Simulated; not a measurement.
**Run report: SiCl₃F, molecular dynamics (part 1 of 2)**

- system: SiCl₃F
- method: RKS PBE-D4/6-31G

It belongs to a series of runs on one base structure; here: dynamics from the last frame of an earlier run. Figures and captions count atoms from 1; the log counts them from 0 in places.

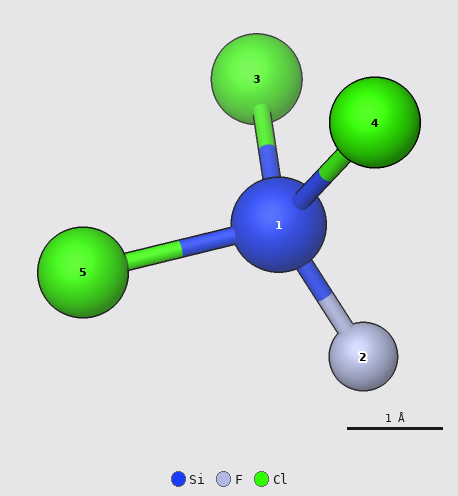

*The input geometry (ball-and-stick view, seen at a tilt; atoms are numbered from 1 in the order of the input).*

The input:
```yaml
crystal:
  periodic: [false, false, false]
  atoms:
    - { symbol: Si, position_ang: [-0.043783, -0.003972, 0.069846] }
    - { symbol: F, position_ang: [-0.150327, 0.01171, 1.766827] }
    - { symbol: Cl, position_ang: [1.970065, -0.031069, -0.801104] }
    - { symbol: Cl, position_ang: [-0.951466, 1.845424, -0.754021] }
    - { symbol: Cl, position_ang: [-0.901331, -1.817483, -0.742508] }
basis:
  gaussian: { orbitals: "6-31G" }
hamiltonian:
  xc: pbe
  dispersion: d4
md:
  timestep: 1.0
  n_steps: 150
  ensemble: nvt_langevin
  temperature: 300.0
  initial_velocities: maxwell_boltzmann
  seed: 440600
  friction: 0.005
```

Hardware: 1 thread of Arm Neoverse V1, 24 GiB of memory available, shared host.

Run as:
```bash
dft run input.yaml --threads 1 --pin off --max-ram 2048MiB --backend cpu --events-out ev --progress --plain --runs-dir out
```

Output:
```
Engine: dft, aarch64-unknown-linux-gnu
Functional definition: PBE
  parameter kappa = 0.804
  parameter beta = 0.06672455060314922
  exchange = pbe_x(kappa = kappa, mu = beta*pi^2/3)
  correlation = pbe_c(beta = beta)
693 factors; integrals over basis functions are off by at most 8.6e-5 eV
mean field evaluation 1: about -48136.9029 eV, gradient 3.6e1 eV
mean field evaluation 2: about -48123.6516 eV, gradient 9.2e1 eV
mean field evaluation 4: about -48140.1102 eV, gradient 3.6e0 eV
mean field evaluation 8: about -48140.1384 eV, gradient 1.1e-1 eV
mean field -48140.13847022 eV, -1769.1174582228 hartree, gradient 8.1e-5 eV, S^2 0.000000; 0 other end points of the search recorded, 0 dependent functions left out
the calculation of the forces begins
reference -48140.13850268 eV, -1769.1174594156 hartree; 37, 37 occupied and 24, 24 virtual orbitals, 693 factors
md step     0: t =     0.00 fs  T =   240.0 K  F+E_penalty+E_count = -48140.34246779 eV  E_kin = 0.155112 eV  (24 SCF iters)
these checks for a lower state are left out or cut short: starts, cluster_reference, orbital_swaps, neighbouring_geometries, increment
693 factors; integrals over basis functions are off by at most 8.7e-5 eV
mean field evaluation 16: about -48140.1472 eV, gradient 4.5e-1 eV
mean field -48140.14745908 eV, -1769.1177885572 hartree, gradient 9.0e-6 eV, S^2 0.000000; 0 other end points of the search recorded, 0 dependent functions left out
the calculation of the forces begins
reference -48140.14749152 eV, -1769.1177897494 hartree; 37, 37 occupied and 24, 24 virtual orbitals, 693 factors
md step     1: t =     1.00 fs  T =   252.9 K  F+E_penalty+E_count = -48140.35145633 eV  E_kin = 0.163442 eV  (28 SCF iters)
[... from here on the SCF iterations and repeated set-up lines of each step are left out, up to the last step ...]
md step     2: t =     2.00 fs  T =   268.6 K  F+E_penalty+E_count = -48140.35939073 eV  E_kin = 0.173569 eV  (27 SCF iters)
md step     3: t =     3.00 fs  T =   273.8 K  F+E_penalty+E_count = -48140.36603628 eV  E_kin = 0.176953 eV  (28 SCF iters)
md step     4: t =     4.00 fs  T =   315.3 K  F+E_penalty+E_count = -48140.37136464 eV  E_kin = 0.203757 eV  (28 SCF iters)
md step     5: t =     5.00 fs  T =   331.5 K  F+E_penalty+E_count = -48140.37508725 eV  E_kin = 0.214227 eV  (26 SCF iters)
md step     6: t =     6.00 fs  T =   330.2 K  F+E_penalty+E_count = -48140.37719946 eV  E_kin = 0.213413 eV  (26 SCF iters)
md step     7: t =     7.00 fs  T =   329.4 K  F+E_penalty+E_count = -48140.37792363 eV  E_kin = 0.212865 eV  (27 SCF iters)
md step     8: t =     8.00 fs  T =   308.1 K  F+E_penalty+E_count = -48140.37755601 eV  E_kin = 0.199100 eV  (25 SCF iters)
md step     9: t =     9.00 fs  T =   279.1 K  F+E_penalty+E_count = -48140.37648486 eV  E_kin = 0.180402 eV  (25 SCF iters)
md step    10: t =    10.00 fs  T =   279.6 K  F+E_penalty+E_count = -48140.37536915 eV  E_kin = 0.180694 eV  (25 SCF iters)
md step    11: t =    11.00 fs  T =   279.7 K  F+E_penalty+E_count = -48140.37462656 eV  E_kin = 0.180761 eV  (25 SCF iters)
md step    12: t =    12.00 fs  T =   277.3 K  F+E_penalty+E_count = -48140.37406928 eV  E_kin = 0.179219 eV  (25 SCF iters)
md step    13: t =    13.00 fs  T =   297.8 K  F+E_penalty+E_count = -48140.37400705 eV  E_kin = 0.192480 eV  (25 SCF iters)
md step    14: t =    14.00 fs  T =   302.0 K  F+E_penalty+E_count = -48140.37544228 eV  E_kin = 0.195188 eV  (26 SCF iters)
md step    15: t =    15.00 fs  T =   327.2 K  F+E_penalty+E_count = -48140.37887508 eV  E_kin = 0.211439 eV  (21 SCF iters)
md step    16: t =    16.00 fs  T =   336.7 K  F+E_penalty+E_count = -48140.38327449 eV  E_kin = 0.217636 eV  (22 SCF iters)
md step    17: t =    17.00 fs  T =   358.2 K  F+E_penalty+E_count = -48140.38857920 eV  E_kin = 0.231503 eV  (22 SCF iters)
md step    18: t =    18.00 fs  T =   393.7 K  F+E_penalty+E_count = -48140.39519020 eV  E_kin = 0.254476 eV  (25 SCF iters)
md step    19: t =    19.00 fs  T =   415.2 K  F+E_penalty+E_count = -48140.40242730 eV  E_kin = 0.268336 eV  (25 SCF iters)
md step    20: t =    20.00 fs  T =   396.5 K  F+E_penalty+E_count = -48140.40972406 eV  E_kin = 0.256244 eV  (26 SCF iters)
md step    21: t =    21.00 fs  T =   401.8 K  F+E_penalty+E_count = -48140.41625084 eV  E_kin = 0.259669 eV  (27 SCF iters)
md step    22: t =    22.00 fs  T =   399.1 K  F+E_penalty+E_count = -48140.42147273 eV  E_kin = 0.257934 eV  (26 SCF iters)
md step    23: t =    23.00 fs  T =   398.4 K  F+E_penalty+E_count = -48140.42528727 eV  E_kin = 0.257487 eV  (27 SCF iters)
md step    24: t =    24.00 fs  T =   381.7 K  F+E_penalty+E_count = -48140.42729415 eV  E_kin = 0.246664 eV  (26 SCF iters)
md step    25: t =    25.00 fs  T =   396.6 K  F+E_penalty+E_count = -48140.42745058 eV  E_kin = 0.256322 eV  (26 SCF iters)
md step    26: t =    26.00 fs  T =   397.2 K  F+E_penalty+E_count = -48140.42530281 eV  E_kin = 0.256680 eV  (27 SCF iters)
md step    27: t =    27.00 fs  T =   370.4 K  F+E_penalty+E_count = -48140.42034380 eV  E_kin = 0.239416 eV  (26 SCF iters)
md step    28: t =    28.00 fs  T =   361.3 K  F+E_penalty+E_count = -48140.41304118 eV  E_kin = 0.233491 eV  (26 SCF iters)
md step    29: t =    29.00 fs  T =   360.6 K  F+E_penalty+E_count = -48140.40400176 eV  E_kin = 0.233051 eV  (26 SCF iters)
md step    30: t =    30.00 fs  T =   331.7 K  F+E_penalty+E_count = -48140.39379715 eV  E_kin = 0.214346 eV  (26 SCF iters)
md step    31: t =    31.00 fs  T =   301.5 K  F+E_penalty+E_count = -48140.38382387 eV  E_kin = 0.194828 eV  (26 SCF iters)
md step    32: t =    32.00 fs  T =   286.5 K  F+E_penalty+E_count = -48140.37619436 eV  E_kin = 0.185170 eV  (26 SCF iters)
md step    33: t =    33.00 fs  T =   305.2 K  F+E_penalty+E_count = -48140.37021467 eV  E_kin = 0.197269 eV  (21 SCF iters)
md step    34: t =    34.00 fs  T =   310.8 K  F+E_penalty+E_count = -48140.36639818 eV  E_kin = 0.200883 eV  (25 SCF iters)
md step    35: t =    35.00 fs  T =   346.1 K  F+E_penalty+E_count = -48140.36625448 eV  E_kin = 0.223715 eV  (25 SCF iters)
md step    36: t =    36.00 fs  T =   343.0 K  F+E_penalty+E_count = -48140.36853074 eV  E_kin = 0.221710 eV  (25 SCF iters)
md step    37: t =    37.00 fs  T =   352.6 K  F+E_penalty+E_count = -48140.37282881 eV  E_kin = 0.227909 eV  (25 SCF iters)
md step    38: t =    38.00 fs  T =   373.2 K  F+E_penalty+E_count = -48140.37859905 eV  E_kin = 0.241214 eV  (23 SCF iters)
md step    39: t =    39.00 fs  T =   382.4 K  F+E_penalty+E_count = -48140.38419117 eV  E_kin = 0.247135 eV  (25 SCF iters)
md step    40: t =    40.00 fs  T =   359.9 K  F+E_penalty+E_count = -48140.38812079 eV  E_kin = 0.232598 eV  (25 SCF iters)
md step    41: t =    41.00 fs  T =   336.8 K  F+E_penalty+E_count = -48140.39000954 eV  E_kin = 0.217678 eV  (25 SCF iters)
md step    42: t =    42.00 fs  T =   306.8 K  F+E_penalty+E_count = -48140.39011034 eV  E_kin = 0.198275 eV  (25 SCF iters)
md step    43: t =    43.00 fs  T =   315.8 K  F+E_penalty+E_count = -48140.38861454 eV  E_kin = 0.204075 eV  (25 SCF iters)
md step    44: t =    44.00 fs  T =   317.8 K  F+E_penalty+E_count = -48140.38559073 eV  E_kin = 0.205411 eV  (25 SCF iters)
md step    45: t =    45.00 fs  T =   294.8 K  F+E_penalty+E_count = -48140.38119350 eV  E_kin = 0.190508 eV  (25 SCF iters)
md step    46: t =    46.00 fs  T =   271.9 K  F+E_penalty+E_count = -48140.37673225 eV  E_kin = 0.175706 eV  (25 SCF iters)
md step    47: t =    47.00 fs  T =   256.6 K  F+E_penalty+E_count = -48140.37284168 eV  E_kin = 0.165836 eV  (25 SCF iters)
md step    48: t =    48.00 fs  T =   252.4 K  F+E_penalty+E_count = -48140.36923869 eV  E_kin = 0.163155 eV  (25 SCF iters)
md step    49: t =    49.00 fs  T =   245.6 K  F+E_penalty+E_count = -48140.36624401 eV  E_kin = 0.158706 eV  (20 SCF iters)
md step    50: t =    50.00 fs  T =   245.9 K  F+E_penalty+E_count = -48140.36429564 eV  E_kin = 0.158910 eV  (20 SCF iters)
md step    51: t =    51.00 fs  T =   243.6 K  F+E_penalty+E_count = -48140.36356002 eV  E_kin = 0.157462 eV  (20 SCF iters)
md step    52: t =    52.00 fs  T =   233.3 K  F+E_penalty+E_count = -48140.36397955 eV  E_kin = 0.150791 eV  (21 SCF iters)
md step    53: t =    53.00 fs  T =   233.6 K  F+E_penalty+E_count = -48140.36512973 eV  E_kin = 0.150976 eV  (21 SCF iters)
md step    54: t =    54.00 fs  T =   233.5 K  F+E_penalty+E_count = -48140.36699169 eV  E_kin = 0.150879 eV  (21 SCF iters)
md step    55: t =    55.00 fs  T =   230.3 K  F+E_penalty+E_count = -48140.36977463 eV  E_kin = 0.148854 eV  (21 SCF iters)
md step    56: t =    56.00 fs  T =   238.6 K  F+E_penalty+E_count = -48140.37367687 eV  E_kin = 0.154197 eV  (21 SCF iters)
md step    57: t =    57.00 fs  T =   237.6 K  F+E_penalty+E_count = -48140.37809837 eV  E_kin = 0.153571 eV  (21 SCF iters)
md step    58: t =    58.00 fs  T =   249.8 K  F+E_penalty+E_count = -48140.38312409 eV  E_kin = 0.161455 eV  (23 SCF iters)
md step    59: t =    59.00 fs  T =   261.6 K  F+E_penalty+E_count = -48140.38863090 eV  E_kin = 0.169082 eV  (27 SCF iters)
md step    60: t =    60.00 fs  T =   273.7 K  F+E_penalty+E_count = -48140.39362752 eV  E_kin = 0.176914 eV  (26 SCF iters)
md step    61: t =    61.00 fs  T =   263.9 K  F+E_penalty+E_count = -48140.39761942 eV  E_kin = 0.170580 eV  (26 SCF iters)
md step    62: t =    62.00 fs  T =   241.3 K  F+E_penalty+E_count = -48140.40021964 eV  E_kin = 0.155971 eV  (27 SCF iters)
md step    63: t =    63.00 fs  T =   257.2 K  F+E_penalty+E_count = -48140.40151405 eV  E_kin = 0.166237 eV  (27 SCF iters)
md step    64: t =    64.00 fs  T =   271.5 K  F+E_penalty+E_count = -48140.40144451 eV  E_kin = 0.175456 eV  (27 SCF iters)
md step    65: t =    65.00 fs  T =   279.4 K  F+E_penalty+E_count = -48140.39945308 eV  E_kin = 0.180571 eV  (26 SCF iters)
md step    66: t =    66.00 fs  T =   274.0 K  F+E_penalty+E_count = -48140.39569028 eV  E_kin = 0.177089 eV  (26 SCF iters)
md step    67: t =    67.00 fs  T =   264.4 K  F+E_penalty+E_count = -48140.39102323 eV  E_kin = 0.170896 eV  (27 SCF iters)
md step    68: t =    68.00 fs  T =   259.5 K  F+E_penalty+E_count = -48140.38637315 eV  E_kin = 0.167715 eV  (25 SCF iters)
md step    69: t =    69.00 fs  T =   255.9 K  F+E_penalty+E_count = -48140.38140162 eV  E_kin = 0.165418 eV  (26 SCF iters)
md step    70: t =    70.00 fs  T =   237.3 K  F+E_penalty+E_count = -48140.37675339 eV  E_kin = 0.153373 eV  (27 SCF iters)
md step    71: t =    71.00 fs  T =   223.8 K  F+E_penalty+E_count = -48140.37416120 eV  E_kin = 0.144671 eV  (21 SCF iters)
md step    72: t =    72.00 fs  T =   234.7 K  F+E_penalty+E_count = -48140.37396853 eV  E_kin = 0.151666 eV  (21 SCF iters)
md step    73: t =    73.00 fs  T =   227.1 K  F+E_penalty+E_count = -48140.37617351 eV  E_kin = 0.146801 eV  (20 SCF iters)
md step    74: t =    74.00 fs  T =   225.4 K  F+E_penalty+E_count = -48140.38078695 eV  E_kin = 0.145673 eV  (21 SCF iters)
md step    75: t =    75.00 fs  T =   238.1 K  F+E_penalty+E_count = -48140.38714286 eV  E_kin = 0.153860 eV  (22 SCF iters)
md step    76: t =    76.00 fs  T =   253.7 K  F+E_penalty+E_count = -48140.39439567 eV  E_kin = 0.163948 eV  (21 SCF iters)
md step    77: t =    77.00 fs  T =   252.5 K  F+E_penalty+E_count = -48140.40175359 eV  E_kin = 0.163196 eV  (23 SCF iters)
md step    78: t =    78.00 fs  T =   278.5 K  F+E_penalty+E_count = -48140.40899203 eV  E_kin = 0.180008 eV  (21 SCF iters)
md step    79: t =    79.00 fs  T =   295.8 K  F+E_penalty+E_count = -48140.41580788 eV  E_kin = 0.191145 eV  (21 SCF iters)
md step    80: t =    80.00 fs  T =   308.3 K  F+E_penalty+E_count = -48140.42205983 eV  E_kin = 0.199285 eV  (28 SCF iters)
md step    81: t =    81.00 fs  T =   298.8 K  F+E_penalty+E_count = -48140.42731731 eV  E_kin = 0.193132 eV  (28 SCF iters)
md step    82: t =    82.00 fs  T =   319.1 K  F+E_penalty+E_count = -48140.43105162 eV  E_kin = 0.206243 eV  (26 SCF iters)
md step    83: t =    83.00 fs  T =   303.8 K  F+E_penalty+E_count = -48140.43313496 eV  E_kin = 0.196347 eV  (26 SCF iters)
md step    84: t =    84.00 fs  T =   313.1 K  F+E_penalty+E_count = -48140.43335753 eV  E_kin = 0.202378 eV  (26 SCF iters)
md step    85: t =    85.00 fs  T =   319.6 K  F+E_penalty+E_count = -48140.43142158 eV  E_kin = 0.206551 eV  (26 SCF iters)
md step    86: t =    86.00 fs  T =   303.0 K  F+E_penalty+E_count = -48140.42795538 eV  E_kin = 0.195835 eV  (27 SCF iters)
md step    87: t =    87.00 fs  T =   292.6 K  F+E_penalty+E_count = -48140.42424814 eV  E_kin = 0.189130 eV  (28 SCF iters)
md step    88: t =    88.00 fs  T =   283.8 K  F+E_penalty+E_count = -48140.42052829 eV  E_kin = 0.183428 eV  (22 SCF iters)
md step    89: t =    89.00 fs  T =   272.4 K  F+E_penalty+E_count = -48140.41740561 eV  E_kin = 0.176026 eV  (21 SCF iters)
md step    90: t =    90.00 fs  T =   262.5 K  F+E_penalty+E_count = -48140.41540988 eV  E_kin = 0.169659 eV  (22 SCF iters)
md step    91: t =    91.00 fs  T =   279.5 K  F+E_penalty+E_count = -48140.41435035 eV  E_kin = 0.180673 eV  (21 SCF iters)
md step    92: t =    92.00 fs  T =   301.8 K  F+E_penalty+E_count = -48140.41387815 eV  E_kin = 0.195022 eV  (22 SCF iters)
md step    93: t =    93.00 fs  T =   305.0 K  F+E_penalty+E_count = -48140.41428021 eV  E_kin = 0.197097 eV  (21 SCF iters)
md step    94: t =    94.00 fs  T =   295.5 K  F+E_penalty+E_count = -48140.41596761 eV  E_kin = 0.190973 eV  (21 SCF iters)
md step    95: t =    95.00 fs  T =   327.8 K  F+E_penalty+E_count = -48140.41886250 eV  E_kin = 0.211875 eV  (21 SCF iters)
md step    96: t =    96.00 fs  T =   320.3 K  F+E_penalty+E_count = -48140.42236952 eV  E_kin = 0.207019 eV  (21 SCF iters)
md step    97: t =    97.00 fs  T =   291.2 K  F+E_penalty+E_count = -48140.42566090 eV  E_kin = 0.188212 eV  (24 SCF iters)
md step    98: t =    98.00 fs  T =   294.5 K  F+E_penalty+E_count = -48140.42859291 eV  E_kin = 0.190361 eV  (20 SCF iters)
md step    99: t =    99.00 fs  T =   317.5 K  F+E_penalty+E_count = -48140.43151493 eV  E_kin = 0.205212 eV  (20 SCF iters)
md step   100: t =   100.00 fs  T =   311.2 K  F+E_penalty+E_count = -48140.43426842 eV  E_kin = 0.201118 eV  (25 SCF iters)
md step   101: t =   101.00 fs  T =   336.8 K  F+E_penalty+E_count = -48140.43685888 eV  E_kin = 0.217665 eV  (26 SCF iters)
md step   102: t =   102.00 fs  T =   356.5 K  F+E_penalty+E_count = -48140.43938931 eV  E_kin = 0.230404 eV  (25 SCF iters)
md step   103: t =   103.00 fs  T =   381.6 K  F+E_penalty+E_count = -48140.44124859 eV  E_kin = 0.246656 eV  (26 SCF iters)
md step   104: t =   104.00 fs  T =   389.5 K  F+E_penalty+E_count = -48140.44190965 eV  E_kin = 0.251705 eV  (25 SCF iters)
md step   105: t =   105.00 fs  T =   359.6 K  F+E_penalty+E_count = -48140.44151223 eV  E_kin = 0.232424 eV  (25 SCF iters)
md step   106: t =   106.00 fs  T =   382.3 K  F+E_penalty+E_count = -48140.44014201 eV  E_kin = 0.247058 eV  (25 SCF iters)
md step   107: t =   107.00 fs  T =   367.3 K  F+E_penalty+E_count = -48140.43725693 eV  E_kin = 0.237365 eV  (25 SCF iters)
md step   108: t =   108.00 fs  T =   356.9 K  F+E_penalty+E_count = -48140.43297523 eV  E_kin = 0.230658 eV  (25 SCF iters)
md step   109: t =   109.00 fs  T =   340.6 K  F+E_penalty+E_count = -48140.42752448 eV  E_kin = 0.220131 eV  (25 SCF iters)
md step   110: t =   110.00 fs  T =   317.4 K  F+E_penalty+E_count = -48140.42087823 eV  E_kin = 0.205164 eV  (25 SCF iters)
md step   111: t =   111.00 fs  T =   302.4 K  F+E_penalty+E_count = -48140.41373311 eV  E_kin = 0.195425 eV  (25 SCF iters)
md step   112: t =   112.00 fs  T =   287.8 K  F+E_penalty+E_count = -48140.40729890 eV  E_kin = 0.185975 eV  (25 SCF iters)
md step   113: t =   113.00 fs  T =   283.4 K  F+E_penalty+E_count = -48140.40196962 eV  E_kin = 0.183171 eV  (21 SCF iters)
md step   114: t =   114.00 fs  T =   266.1 K  F+E_penalty+E_count = -48140.39695793 eV  E_kin = 0.172007 eV  (20 SCF iters)
md step   115: t =   115.00 fs  T =   246.6 K  F+E_penalty+E_count = -48140.39205051 eV  E_kin = 0.159384 eV  (20 SCF iters)
md step   116: t =   116.00 fs  T =   251.2 K  F+E_penalty+E_count = -48140.38781029 eV  E_kin = 0.162335 eV  (20 SCF iters)
md step   117: t =   117.00 fs  T =   272.9 K  F+E_penalty+E_count = -48140.38409937 eV  E_kin = 0.176376 eV  (20 SCF iters)
md step   118: t =   118.00 fs  T =   277.2 K  F+E_penalty+E_count = -48140.38029062 eV  E_kin = 0.179170 eV  (23 SCF iters)
md step   119: t =   119.00 fs  T =   289.5 K  F+E_penalty+E_count = -48140.37605358 eV  E_kin = 0.187120 eV  (20 SCF iters)
md step   120: t =   120.00 fs  T =   254.9 K  F+E_penalty+E_count = -48140.37186108 eV  E_kin = 0.164738 eV  (21 SCF iters)
md step   121: t =   121.00 fs  T =   240.2 K  F+E_penalty+E_count = -48140.36797585 eV  E_kin = 0.155273 eV  (21 SCF iters)
md step   122: t =   122.00 fs  T =   253.7 K  F+E_penalty+E_count = -48140.36416519 eV  E_kin = 0.163976 eV  (21 SCF iters)
md step   123: t =   123.00 fs  T =   252.0 K  F+E_penalty+E_count = -48140.36002193 eV  E_kin = 0.162866 eV  (26 SCF iters)
```

Run time: the PBE-D4/6-31G dynamics run behind this (5 atoms in its input) needed 7.3 min of wall time on one thread of Arm Neoverse V1. The machine was shared with other jobs. The program was a development build.
